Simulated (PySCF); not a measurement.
## Electronic structure of C$_{2}$H$_{11}$F$_{2}$NSi$_{3}$ in real space

```yaml
atoms:
  - { symbol: N, position_ang: [-1.7783, 0.8036, -1.3073] }
  - { symbol: Si, position_ang: [-1.0528, -0.3307, -0.2401] }
  - { symbol: C, position_ang: [0.0554, 0.5982, 0.9745] }
  - { symbol: Si, position_ang: [1.6801, 1.2326, 0.2072] }
  - { symbol: Si, position_ang: [3.0727, -0.5176, -0.3626] }
  - { symbol: C, position_ang: [-2.5894, -1.0451, 0.6925] }
  - { symbol: F, position_ang: [-3.4918, -1.5620, -0.1940] }
  - { symbol: F, position_ang: [-2.2244, -2.0848, 1.4960] }
  - { symbol: H, position_ang: [-1.1924, 1.4146, -1.8519] }
  - { symbol: H, position_ang: [-2.5917, 0.5353, -1.8393] }
  - { symbol: H, position_ang: [-0.3746, -1.4995, -0.8210] }
  - { symbol: H, position_ang: [-0.4974, 1.4395, 1.3921] }
  - { symbol: H, position_ang: [0.2981, -0.0528, 1.8140] }
  - { symbol: H, position_ang: [2.2760, 2.1692, 1.1746] }
  - { symbol: H, position_ang: [1.3062, 2.0652, -0.9504] }
  - { symbol: H, position_ang: [2.8250, -1.7203, 0.4382] }
  - { symbol: H, position_ang: [2.9229, -0.9118, -1.7678] }
  - { symbol: H, position_ang: [4.4901, -0.1860, -0.1859] }
  - { symbol: H, position_ang: [-3.1436, -0.3382, 1.3236] }
```

Geometry: GFN2-xTB.

The calculation used PBE0/pcSseg-1, SCF density, gas phase, non-relativistic in PySCF.

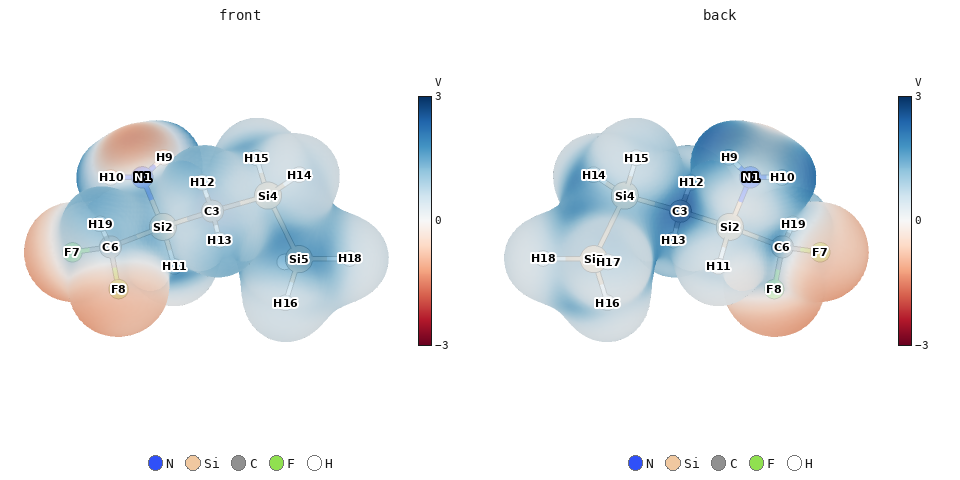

Figure 1. The electrostatic potential painted on the density surface at 0.004 e/bohr³, seen from the front and from behind; the colour scale runs from red (negative) to blue (positive).

Q: Which sites attract a positive test charge, and which a negative one?

A: A positive charge is drawn to the negative regions and a negative charge to the positive ones. The most negative region (about −1.2 V, or −28 kcal/mol for a unit charge) lies over N1, the most positive (about +2.3 V, or +53 kcal/mol for a unit charge) over Si2, Si4 and H9. N1 is a likely acceptor of a hydrogen bond.

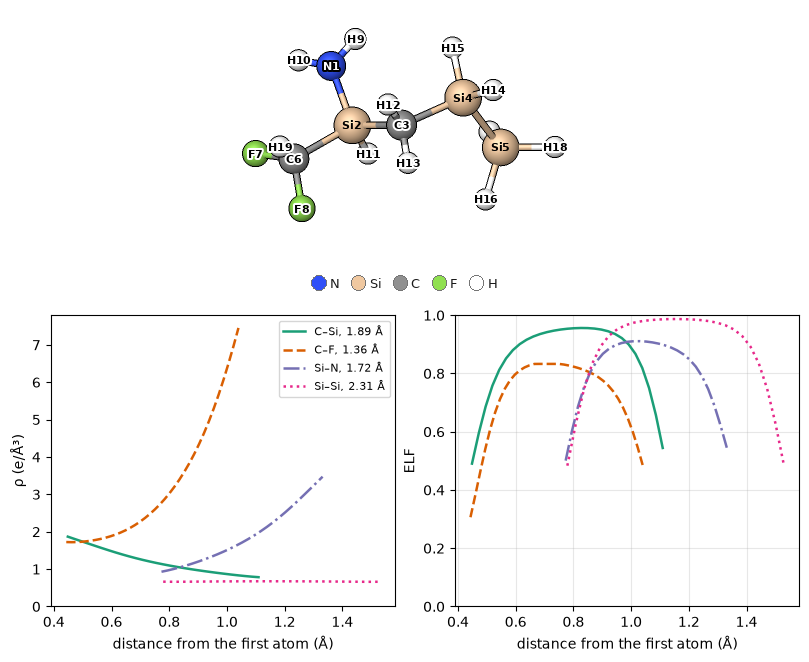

Figure 2. Electron density and ELF along straight lines between neighbouring atoms. The curves leave out the atomic cores. The structure is drawn too.

Q: Compare the contacts.

A: C–Si (1.89 Å): the density is about 0.92 e/Å³ at the midpoint; the ELF peaks at about 0.95 between the atoms, as expected for a shared electron pair.
C–F (1.36 Å): ρ is about 2.2 e/Å³ halfway, with its minimum of 1.7 e/Å³ about 0.5 Å from C; the ELF peaks at about 0.85 between the atoms (a shared but strongly polarised pair).
Si–N (1.72 Å): ρ at the midpoint is about 1.1 e/Å³; the ELF peaks at about 0.90 between the atoms, as expected for a shared but strongly polarised pair.
Si–Si (2.31 Å): ρ is about 0.68 e/Å³ halfway; the ELF peaks at about 1 between the atoms (a shared electron pair).

Time and hardware: the PBE0/pcSseg-1 NMR shielding run behind this (19 atoms in its input) took 2.1 min of wall time on one thread of Intel Xeon at 2.5 GHz, with a peak memory of 0.94 GiB. The host was shared with other jobs, which can slow a run.
